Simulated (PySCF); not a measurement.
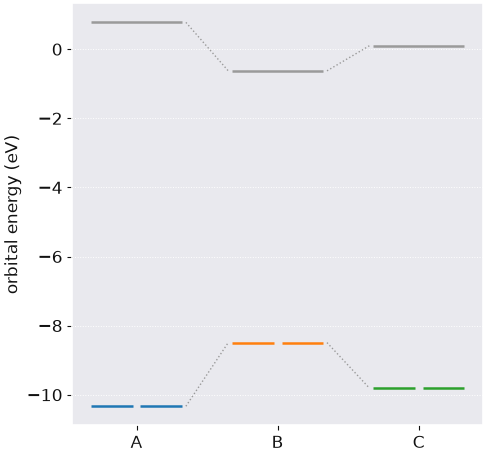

Frontier orbital energies of SiH₃Br, SMILES [SiH3]Br at one geometry, aug-cc-pVTZ, PySCF 2.14.0, at a PBE0-D3(BJ)/def2-TZVP geometry (no frequency check). Empty levels are grey, levels within 0.1 eV stand side by side; all columns show the same few orbitals around the gap. Dotted lines join the HOMOs and the LUMOs.

The columns come from CAM-B3LYP, PBE0 and ωB97X-D. Which is which?

A: ωB97X-D (HOMO −10.33, LUMO 0.78, separation 11.11 eV)
B: PBE0 (HOMO −8.49, LUMO −0.63, separation 7.86 eV)
C: CAM-B3LYP (HOMO −9.81, LUMO 0.10, separation 9.91 eV)

Limits of at least one run: empty levels above zero depend strongly on the basis; spin-orbit coupling is left out, and with Br it can shift these levels and split any degenerate set.

Time and hardware: 3 timed runs behind this (inputs of 5 atoms) took 11 to 19 s of wall time each, on one thread of Arm Neoverse V1. The hosts were shared with other jobs, which can slow a run.
